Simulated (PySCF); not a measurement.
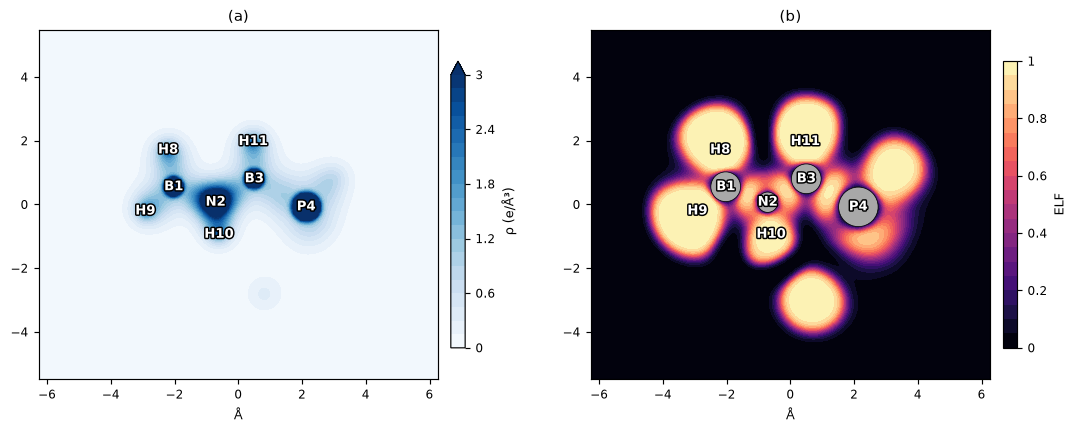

The picture shows: C₂H₁₁B₃NP (SMILES BNBPB(C)C). (a) electron density; (b) ELF on the plane of atoms H8, B1 and H9. Grey discs cover the atomic cores in the ELF map.

Geometry: GFN2-xTB.

These are results of PySCF 2.14.0, PBE0/pcSseg-1, SCF density, gas phase, non-relativistic, not measurements.

Input

```
{"job": {"kind": "nmr", "xc": "PBE0", "basis": "pcSseg-1"}, "charge": 0, "multiplicity": 1}
B      3.431467     0.116992    -0.210669
N      2.130819     0.081427     0.315623
B      1.412724    -1.031913     0.819927
P     -0.310324    -0.820071     1.477639
B     -1.399144     0.069165     0.273335
C     -0.973969     1.482830    -0.308502
C     -2.819886    -0.518939    -0.093692
H      4.052022    -0.872616    -0.254701
H      3.862756     1.134619    -0.600873
H      1.634180     0.963170     0.329036
H      1.938823    -2.075116     0.880890
H     -0.815859    -2.102629     1.518685
H     -0.269396     1.359808    -1.133203
H     -1.817163     2.046185    -0.704364
H     -0.481967     2.112797     0.432333
H     -2.940835    -1.572523     0.151966
H     -3.050380    -0.391918    -1.150611
H     -3.592625     0.025049     0.451247
```

Command:

```sh
OMP_NUM_THREADS=1 python probes_run.py task.json out
```

Question: Read the bonding off the picture.

Answer: The section cuts through B, N, P and H sites.
B–N (1.40 Å): the density is about 1.9 e/Å³ at the midpoint; the ELF peaks at about 0.95 between the atoms; a short, strongly polar bond.
B–P (1.86 Å): ρ is about 1 e/Å³ halfway; the ELF peaks at about 0.95 between the atoms, as expected for a shared electron pair.
N–H (1.01 Å): ρ is about 2.9 e/Å³ halfway; the ELF climbs to about 1 towards the hydrogen, as it does in any bond to H (an ordinary covalent bond to hydrogen).
B–H (1.17 Å): ρ is about 1.3 e/Å³ halfway; the ELF climbs to about 1 towards the hydrogen: a covalent bond by its length.

Timing: the PBE0/pcSseg-1 NMR shielding run behind this (18 atoms in its input) took 29 s (wall time) on one thread of Arm Neoverse V2, with a peak memory of 0.82 GiB. The host was shared with other jobs.
